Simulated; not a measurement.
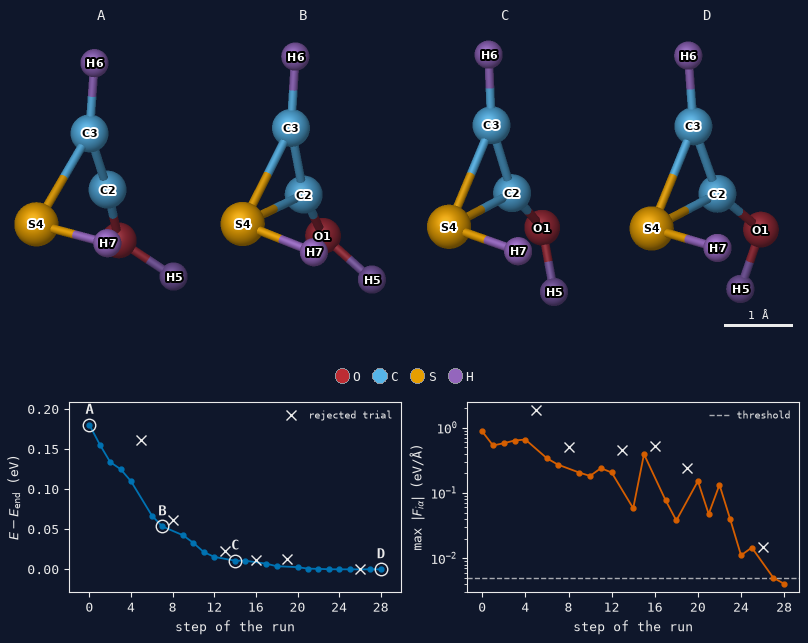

Frames of a relaxation of C₂H₃OS (charge +1), marked on the history of the run. A ball-and-stick model, seen from a free direction.

Method: RKS PBE0-D4/def2-TZVP. Set-up: force threshold 0.005 eV/Å; at most 200 steps.

Describe the path.

The energy falls by 0.180 eV in 22 accepted moves (28 points after the start). The largest force component goes from 0.88 to 0.0041 eV/Å. The line search rejected the trial steps at points 5, 8, 13, 16, 19, 26 of the run, counted from 0. The largest move after the best rigid fit is that of H5, 0.61 Å. By element the largest moves are H 0.61 Å, O 0.59 Å, S 0.26 Å, C 0.20 Å. Among the contacts that change: C2–S4 2.203 → 1.834 Å, O1–C2 1.233 → 1.277 Å, C3–S4 1.822 → 1.800 Å, S4–H7 1.352 → 1.365 Å. New bonds form: C2–S4 (2.20 → 1.83 Å). Bond angles that change, for instance: O1–C2–C3 174.2° → 152.6°, C2–C3–S4 88.9° → 70.8°, C2–C3–H6 141.8° → 154.6°. From step 0 to 7: H7 moves most (0.22 Å), energy −0.127 eV. From step 7 to 14: H5 moves most (0.35 Å), energy −0.043 eV. From step 14 to 28: H5 moves most (0.29 Å), energy −0.011 eV.

Cost: the PBE0-D4/def2-TZVP relaxation behind this (7 atoms in its input) took 60 s on 2 threads of Arm Neoverse V2. Command: `dft run in.yaml --threads 2 --pin off --events-out ev --progress --plain --max-ram 4352MiB`. The host was shared, so the time is rough. The program was a development build.
